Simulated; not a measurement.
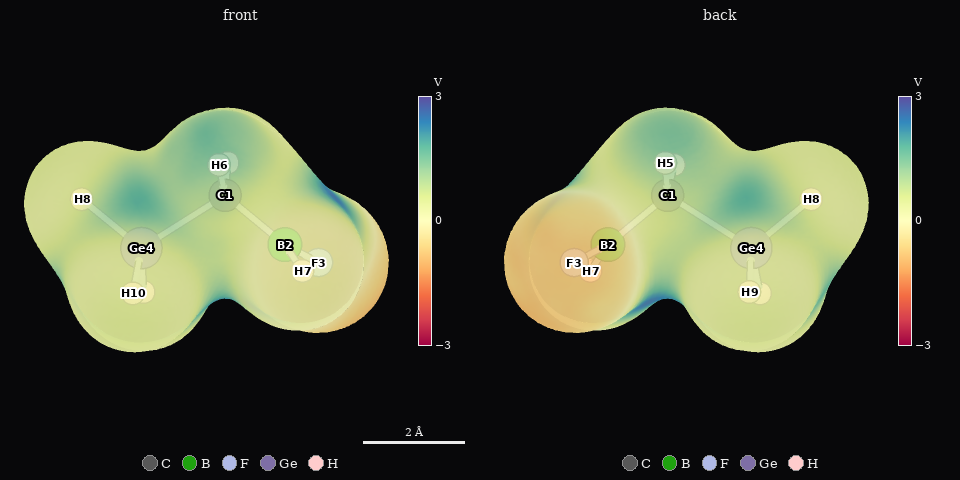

Figure 1: CH$_{6}$BFGe (SMILES FB[CH2][GeH3]). The molecular electrostatic potential painted on the density surface at 0.004 e/bohr³, seen from the front and from behind; red is negative and blue positive.

Geometry: PBE0-D3(BJ)/def2-SVP.

All numbers below come from isolated molecule in a Gaussian basis; Kohn-Sham density functional theory, functional PBE0.

```yaml
atoms:
  - { symbol: C, position_ang: [-1.1151, 0.7287, 0.6193] }
  - { symbol: B, position_ang: [-1.0225, -0.6070, -0.1525] }
  - { symbol: F, position_ang: [-0.3428, -1.6279, 0.3598] }
  - { symbol: Ge, position_ang: [0.3184, 1.9264, -0.0250] }
  - { symbol: H, position_ang: [-0.9684, 0.6158, 1.7046] }
  - { symbol: H, position_ang: [-2.0540, 1.2653, 0.4146] }
  - { symbol: H, position_ang: [-1.5036, -0.7815, -1.2526] }
  - { symbol: H, position_ang: [0.2187, 3.2650, 0.7279] }
  - { symbol: H, position_ang: [1.6946, 1.2909, 0.2393] }
  - { symbol: H, position_ang: [0.1577, 2.1791, -1.5346] }
```

Question: Describe the electrostatic potential map.

Answer: The most negative region (about −0.9 V, or −21 kcal/mol for a unit charge) lies over F3, the most positive (about +2.4 V, or +55 kcal/mol for a unit charge) over B2.

Question: What dipole moment does the calculation give?

Answer: Its dipole moment is 1.47 D.

Cost: the run behind this (10 atoms in its input) took 17 s of wall time on 2 threads of Intel Xeon at 2.5 GHz (Skylake/Cascade Lake). Launch command: `dft run input.yaml --threads 2 --pin off --max-ram 4350MiB --events-out events.jsonl --progress --plain --runs-dir runs`. The host was shared, so the time is rough. The program was a development build.
